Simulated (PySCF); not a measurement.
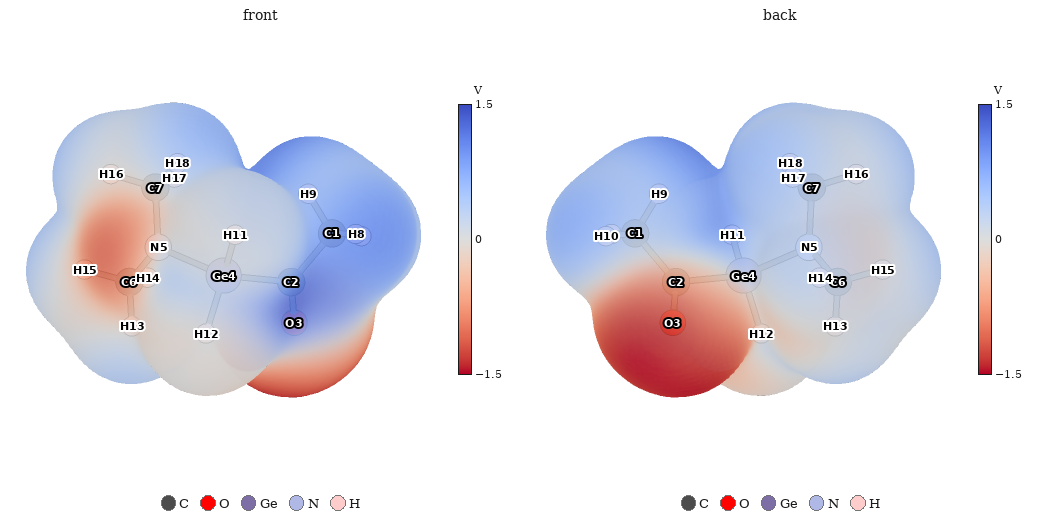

C₄H₁₁GeNO (SMILES C[C](=O)[GeH2][N](C)C). The molecular electrostatic potential painted on the density surface at 0.001 e/bohr³, seen from the front and from behind; the colour scale runs from red (negative) to blue (positive).

Geometry: GFN2-xTB.

Level of theory: wB97X-D/def2-SVPD, SCF density, gas phase (PySCF 2.14.0).

```
atom    x (Å)    y (Å)    z (Å)
   C   2.6808   0.6516  -0.5450
   C   1.8372  -0.5741  -0.7073
   O   1.9570  -1.3626  -1.6070
  Ge   0.3298  -0.8349   0.6434
   N  -1.3126  -0.2102   0.1071
   C  -1.9744  -0.8933  -0.9840
   C  -1.5386   1.2176   0.0625
   H   3.2957   0.5206   0.3451
   H   2.0304   1.5094  -0.3740
   H   3.3178   0.8206  -1.4110
   H   0.5777  -0.0846   1.9374
   H   0.0808  -2.3019   0.8676
   H  -1.7933  -1.9642  -0.8978
   H  -1.6245  -0.5584  -1.9688
   H  -3.0511  -0.7130  -0.9265
   H  -2.6101   1.4183   0.1458
   H  -1.1811   1.6784  -0.8684
   H  -1.0303   1.6869   0.9046
```

> Which sites attract a positive test charge, and which a negative one?

A positive charge is drawn to the negative regions and a negative charge to the positive ones. The most negative region (about −1.4 V) lies over O3, the most positive (about +1.1 V) over Ge4. O3 is a likely acceptor of a hydrogen bond.

Time and hardware: the TDDFT wB97X-D/def2-SVPD run behind this (18 atoms in its input) took 2.9 min on one thread (processor not recorded).
